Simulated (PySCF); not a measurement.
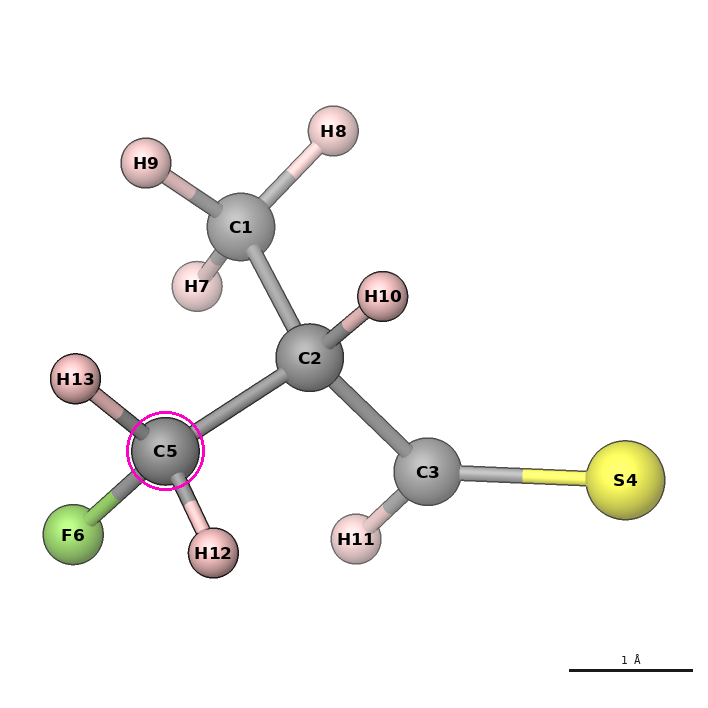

Orthographic view. Depth is shown by fading: the farther an atom, the more it takes the colour of the background. Geometry: a distorted geometry made from a computed GFN2-xTB structure, not a minimum.

**Name the neighbours of the circled atom.**

The circled atom is C5; it is bonded to C2, F6, H12, H13.

**What is the shortest path along bonds from the circled atom to H7?**

C5–C2–C1–H7, 3 bonds; through space the two are 2.76 Å apart.

**Of C5 and F6, which is nearer the viewer?**

C5; the bond to F6 points away from the viewer, so it looks shorter than its 1.36 Å.

The PBE0/pcSseg-1 NMR shielding run behind this (13 atoms in its input) took 14 s of wall time on one thread (processor not recorded).
